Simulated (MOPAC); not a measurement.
## Geometry relaxation, with input and output: BCl₂O

System: BCl₂O, multiplicity 4, SMILES [O]B(Cl)Cl.
Method: AM1, unrestricted, COSMO solvent hexane (MOPAC 23.2.5).

The geometry comes from this level: PBE0-D4/def2-TZVP.

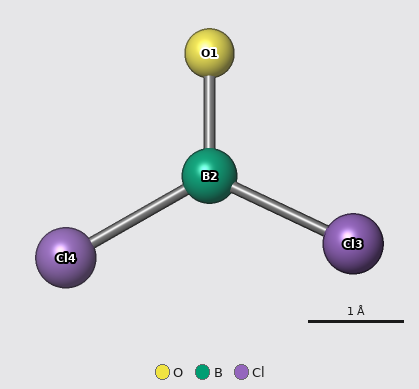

**Figure 1.** The starting structure (ball-and-stick view, seen at a tilt; atoms are numbered from 1 in the order of the input). Bond lengths as drawn: B–Cl 1.74 Å and B–O 1.33 Å.

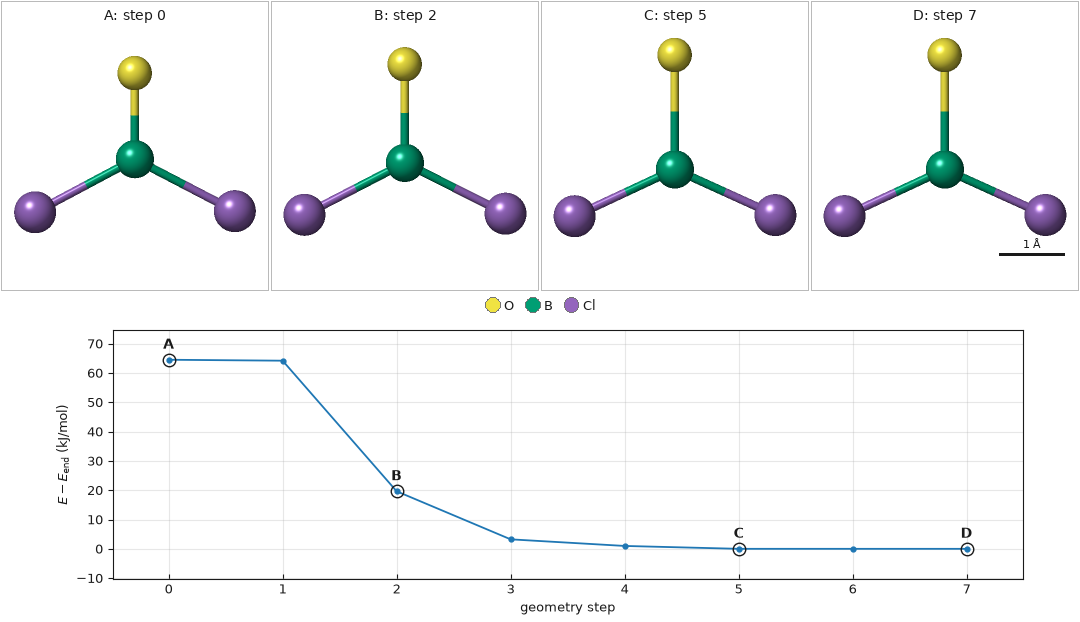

**Figure 2.** Frames of the relaxation (ball-and-stick view, seen at a tilt) above the curves, on which the letters mark them (steps are counted from 0).

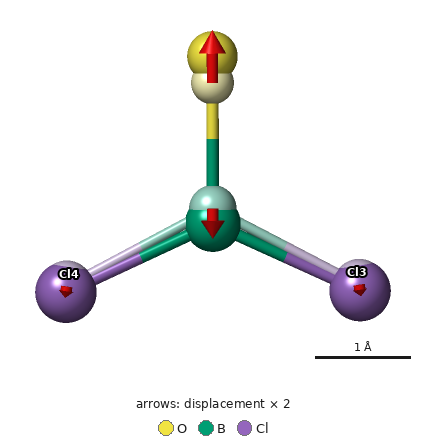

**Figure 3.** Start (faint) and end (solid) with the displacements as red arrows, magnified 2 times (ball-and-stick view, seen at a tilt). The two geometries are laid on each other by the best rigid fit. O1 moves most after the best rigid fit: 0.28 Å. Largest moves by element: O 0.28 Å, B 0.16 Å, Cl 0.06 Å. Among the contacts that change: O1–B2 1.328 → 1.765 Å, B2–Cl3 1.744 → 1.708 Å. Among the angles that change: Cl3–B2–Cl4 124.6° → 130.8°, O1–B2–Cl3 117.7° → 114.6°. After 7 geometry steps the energy has fallen by 64.5 kJ/mol. (Atoms are counted from 1 in the order of the input.)

These pictures come from the run below.

### The input (calc.mop)
```
AM1 CYCLES=200 LBFGS EPS=1.88 UHF GNORM=0.05 QUARTET AUX(PRECISION=9) THREADS=1
BCl2O optimise

O     0.000000  0    0.000000  0    0.000000  0   0   0   0
B     1.327637  1    0.000000  0    0.000000  0   1   0   0
Cl    1.744041  1  117.696280  1    0.000000  0   2   1   0
Cl    1.744050  1  117.699690  1  179.997880  1   2   1   3
```

Command:
```bash
mopac calc.mop
```

### The program's output
```
MOPAC v23.2.5
AM1 CALCULATION RESULTS

 *  AM1        - The AM1 Hamiltonian to be used
 *  QUARTET    - SPIN STATE DEFINED AS A QUARTET
 *  UHF        - UNRESTRICTED HARTREE-FOCK CALCULATION
 *  EPS=1.88   - USE COSMO IMPLICIT SOLVATION MODEL
 *  LBFGS      - USE THE LBFGS GEOMETRY OPTIMIZER
 *  THREADS=1  - MULTI-THREADING NOT USED
 *  CYCLES=    - DO A MAXIMUM OF 200 STEPS
 *  GNORM      - EXIT WHEN GRADIENT NORM DROPS BELOW 0.050
 *  AUX        - OUTPUT AUXILIARY INFORMATION
AM1 CYCLES=200 LBFGS EPS=1.88 UHF GNORM=0.05 QUARTET AUX(PRECISION=9) THREADS=1
 BCl2O optimise

  ATOM    CHEMICAL      BOND LENGTH      BOND ANGLE     TWIST ANGLE
 NUMBER    SYMBOL       (ANGSTROMS)      (DEGREES)       (DEGREES)
   (I)                     NA:I           NB:NA:I       NC:NB:NA:I       NA    NB    NC
     1       O          0.00000000       0.0000000       0.0000000        0     0     0
     2       B          1.32763700  *    0.0000000       0.0000000        1     0     0
     3      Cl          1.74404100  *  117.6962800  *    0.0000000        2     1     0
     4      Cl          1.74405000  *  117.6996900  *  179.9978800  *     2     1     3

          CARTESIAN COORDINATES

    NO.       ATOM           X           Y           Z

     1         O          0.0000      0.0000      0.0000
     2         B          1.3276      0.0000      0.0000
     3        Cl          2.1382      1.5442      0.0000
     4        Cl          2.1383     -1.5442      0.0001

           Empirical Formula: O B Cl2  =     4 atoms

      MOLECULAR POINT GROUP   :   C2v

 QUARTET STATE CALCULATION

          UHF CALCULATION, NO. OF ALPHA ELECTRONS =   13
                           NO. OF BETA  ELECTRONS =   10

          Geometry optimization using L-BFGS
 CYCLE:     1 TIME:   0.008 TIME LEFT:  2.00D  GRAD.:    87.526 HEAT:  32.47049
 CYCLE:     2 TIME:   0.000 TIME LEFT:  2.00D  GRAD.:    87.060 HEAT:  32.39377
 CYCLE:     3 TIME:   0.004 TIME LEFT:  2.00D  GRAD.:    33.910 HEAT:  21.74641
 CYCLE:     4 TIME:   0.004 TIME LEFT:  2.00D  GRAD.:    16.643 HEAT:  17.82867
 CYCLE:     5 TIME:   0.004 TIME LEFT:  2.00D  GRAD.:    11.805 HEAT:  17.29019
 CYCLE:     6 TIME:   0.000 TIME LEFT:  2.00D  GRAD.:     0.471 HEAT:  17.05469
 CYCLE:     7 TIME:   0.004 TIME LEFT:  2.00D  GRAD.:     0.163 HEAT:  17.05463
 CYCLE:     8 TIME:   0.004 TIME LEFT:  2.00D  GRAD.:     0.007 HEAT:  17.05460

 -------------------------------------------------------------------------------
 AM1 CYCLES=200 LBFGS EPS=1.88 UHF GNORM=0.05 QUARTET AUX(PRECISION=9) THREADS=1
 BCl2O optimise

     HERBERTS TEST WAS SATISFIED IN BFGS
     SCF FIELD WAS ACHIEVED

                              AM1 CALCULATION

          FINAL HEAT OF FORMATION =         17.05460 KCAL/MOL =      71.35646 KJ/MOL
          VAN DER WAALS AREA      =        108.04 SQUARE ANGSTROMS

          DIELECTRIC ENERGY       =         -0.06841 EV
          COSMO AREA              =        108.04 SQUARE ANGSTROMS
          COSMO VOLUME            =         92.91 CUBIC ANGSTROMS

          GRADIENT NORM           =          0.00750          =       0.00375 PER ATOM
          IONIZATION POTENTIAL    =          8.555313 EV
          ALPHA SOMO LUMO (EV)    =         -8.555  0.928
          BETA  SOMO LUMO (EV)    =        -11.865 -2.587
          NO. OF ALPHA ELECTRONS  =         13
          NO. OF BETA  ELECTRONS  =         10
          MOLECULAR WEIGHT        =         97.7154         POINT GROUP:  C2v

          MOLECULAR DIMENSIONS (Angstroms)

            Atom       Atom       Distance
           Cl     4   Cl     3     3.10664
           Cl     3    O     1     2.47603
            B     2   Cl     4     0.00041

          SCF CALCULATIONS        =         10

          WALL-CLOCK TIME         =      0.031 SECONDS
          COMPUTATION TIME        =      0.024 SECONDS

  ATOM    CHEMICAL      BOND LENGTH      BOND ANGLE     TWIST ANGLE
 NUMBER    SYMBOL       (ANGSTROMS)      (DEGREES)       (DEGREES)
   (I)                     NA:I           NB:NA:I       NC:NB:NA:I       NA    NB    NC
     1       O          0.00000000       0.0000000       0.0000000        0     0     0
     2       B          1.76456528  *    0.0000000       0.0000000        1     0     0
     3      Cl          1.70848394  *  114.6192418  *    0.0000000        2     1     0
     4      Cl          1.70852490  *  114.5987096  *  179.9578427  *     2     1     3

                             CARTESIAN COORDINATES

   1    O        0.000000000     0.000000000     0.000000000
   2    B        1.764565279     0.000000000     0.000000000
   3   Cl        2.476295975     1.553176359     0.000000000
   4   Cl        2.475756391    -1.553468129     0.001143016

           Empirical Formula: O B Cl2  =     4 atoms

      MOLECULAR POINT GROUP   :   C2v

          ALPHA EIGENVALUES
 -38.91075 -37.34773 -37.22110 -22.44249 -17.98603 -17.83389 -17.37693 -15.34676
 -13.36473 -12.83926 -12.09710 -11.97293  -8.55531   0.92785   2.31322   2.92044

           BETA EIGENVALUES
 -36.84726 -36.69563 -30.73954 -21.37469 -15.75319 -14.93598 -13.24706 -12.15853
 -11.92191 -11.86459  -2.58745  -2.40303  -0.09399   1.79707   3.50684   4.43259

              NET ATOMIC CHARGES AND DIPOLE CONTRIBUTIONS

  ATOM NO.   TYPE          CHARGE      No. of ELECS.   s-Pop       p-Pop
    1          O           0.242143        5.7579     1.97915     3.77871
    2          B           0.117093        2.8829     1.55808     1.32482
    3         Cl          -0.179582        7.1796     1.97971     5.19987
    4         Cl          -0.179654        7.1797     1.97971     5.19994
 DIPOLE           X         Y         Z       TOTAL
 POINT-CHG.    -3.280     0.001    -0.001     3.280
 HYBRID         0.399    -0.000    -0.000     0.399
 SUM           -2.881     0.000    -0.001     2.881

          ATOMIC ORBITAL ELECTRON POPULATIONS

     Atom    s        px        py        pz
    1  O   1.97915   1.77099   1.00888   0.99884
    2  B   1.55808   0.48254   0.61627   0.22601
    3 Cl   1.97971   1.84637   1.46593   1.88757
    4 Cl   1.97971   1.84656   1.46579   1.88758

                    (SZ)    =    1.500000
                    (S**2)  =    3.762917

          ATOMIC ORBITAL SPIN POPULATIONS

    Atom   Total    s     px     py     pz
         Atomic
    1  O  2.1392  0.013  0.151  0.986  0.990
    2  B  0.3751  0.382  0.038 -0.051  0.006
    3 Cl  0.2429  0.002  0.076  0.163  0.002
    4 Cl  0.2428  0.002  0.076  0.163  0.002

 *                    *
 * JOB ENDED NORMALLY *
 *                    *

 TOTAL JOB TIME:             0.04 SECONDS

 == MOPAC DONE ==
```

### Trajectory as extended XYZ (Å, eV, eV/Å), 8 frames, from step=0 to step=7
```
4
Properties=species:S:1:pos:R:3 step=0 energy=1.40805
O     0.0000    0.0000    0.0000
B     1.3276    0.0000    0.0000
Cl    2.1382    1.5442    0.0000
Cl    2.1383   -1.5442    0.0001
4
Properties=species:S:1:pos:R:3 step=1 energy=1.40473
O     0.0000    0.0000    0.0000
B     1.3285    0.0000    0.0000
Cl    2.1391    1.5444    0.0000
Cl    2.1392   -1.5443    0.0001
4
Properties=species:S:1:pos:R:3 step=2 energy=0.94301
O     0.0000    0.0000    0.0000
B     1.5200    0.0000    0.0000
Cl    2.3124    1.5548    0.0000
Cl    2.3126   -1.5548    0.0004
4
Properties=species:S:1:pos:R:3 step=3 energy=0.77312
O     0.0000    0.0000    0.0000
B     1.6772    0.0000    0.0000
Cl    2.4404    1.5310    0.0000
Cl    2.4403   -1.5310    0.0007
4
Properties=species:S:1:pos:R:3 step=4 energy=0.74977
O     0.0000    0.0000    0.0000
B     1.8045    0.0000    0.0000
Cl    2.4986    1.5717    0.0000
Cl    2.4984   -1.5721    0.0012
4
Properties=species:S:1:pos:R:3 step=5 energy=0.73956
O     0.0000    0.0000    0.0000
B     1.7647    0.0000    0.0000
Cl    2.4786    1.5526    0.0000
Cl    2.4781   -1.5528    0.0011
4
Properties=species:S:1:pos:R:3 step=6 energy=0.73956
O     0.0000    0.0000    0.0000
B     1.7643    0.0000    0.0000
Cl    2.4765    1.5533    0.0000
Cl    2.4760   -1.5536    0.0011
4
Properties=species:S:1:pos:R:3 step=7 energy=0.73956
O     0.0000    0.0000    0.0000
B     1.7646    0.0000    0.0000
Cl    2.4763    1.5532    0.0000
Cl    2.4758   -1.5535    0.0011
```

### Results in brief

| quantity | value |
| --- | --- |
| outcome | converged |
| heat of formation | 17.05 kcal/mol |
| basis functions | 16 |
| ⟨S²⟩ | 3.763 |
| dipole moment | 2.88 D |
| hardware | 1 thread of AMD EPYC (Zen 4), 64 GiB of memory available, shared host |
| peak memory | 0.12 GiB |

### Notes

MOPAC's energies along a path are heats of formation.
